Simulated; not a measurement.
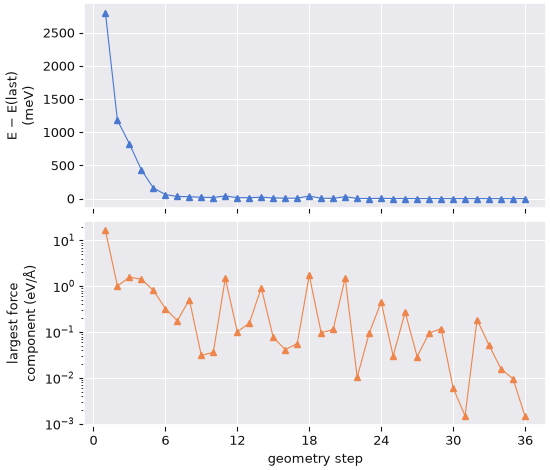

History of a geometry optimisation.

System: GeH₆O.
Method: RKS PBE0-D4/def2-TZVP.

How did the optimisation end?

Answer. The optimisation met its thresholds at geometry 36, counting the start as the first. The energy fell by about 2800 meV from the first step to the last, with a rise at steps 11, 18 and 21. The largest force on an atom goes from about 17 eV/Å at the start to 1.5 × 10⁻³ eV/Å at the end.

By which step was nine tenths of the energy gained?

Answer. By step 5 of 36.

Run time: the PBE0-D4/def2-TZVP run behind this (8 atoms in its input) took 51 s (wall time) on 2 threads of Arm Neoverse V2. The host was shared, so the time is rough. The program was a development build.
